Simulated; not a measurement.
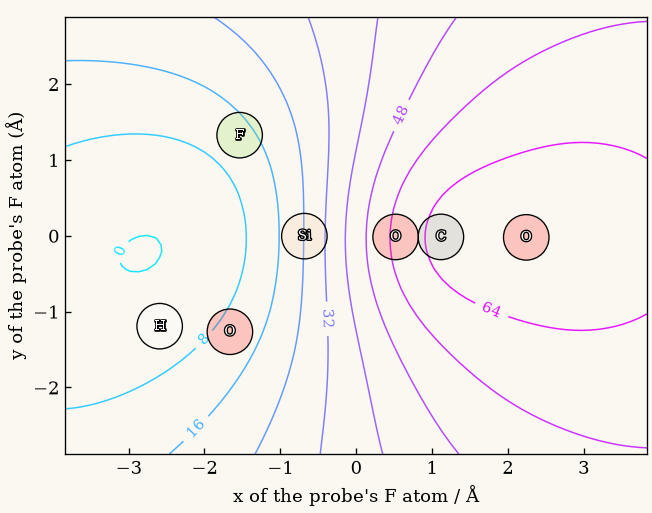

Energy landscape of CHFO₃Si (SMILES O=C1O[Si]1(O)F) with the probe F-. 
- The probe is moved over a plane parallel to the molecule's main plane, 3.78 Å above it.
- Coordinates scanned: (1) x of the probe's F atom; (2) y of the probe's F atom.
- Nothing is relaxed (molecule and probe rigid).
- The grid has 17 × 13 points.
- Points are written as (first, second).
- Energies: kJ/mol, counted from the lowest grid point.
- Method: RHF/def2-SVPD.

Drawn: contour lines labelled in kJ/mol, labelled circles for the molecule's atoms, projected on the plane. Between grid points the surface is interpolated. 

### Summarise what can be read from the map.

The lowest grid point is at (−2.88 Å, −0.48 Å). It is the only kind of minimum in the scanned range. The highest grid point, (1.92 Å, 0.00 Å) [nearest 1 O at 3.04 Å], lies 68 kJ/mol above the lowest. Fitted over the points near the minimum, the curvatures are about 0.049 and 0.086 eV/Å² along the soft and the stiff direction.

Each point was launched as `dft run input.yaml --threads 1 --pin off --max-ram 2560MiB --backend cpu --events-out ev --progress --plain --runs-dir out`. The whole map (221 points run) took 54 min on 1 thread of Arm Neoverse N1, on a shared host.
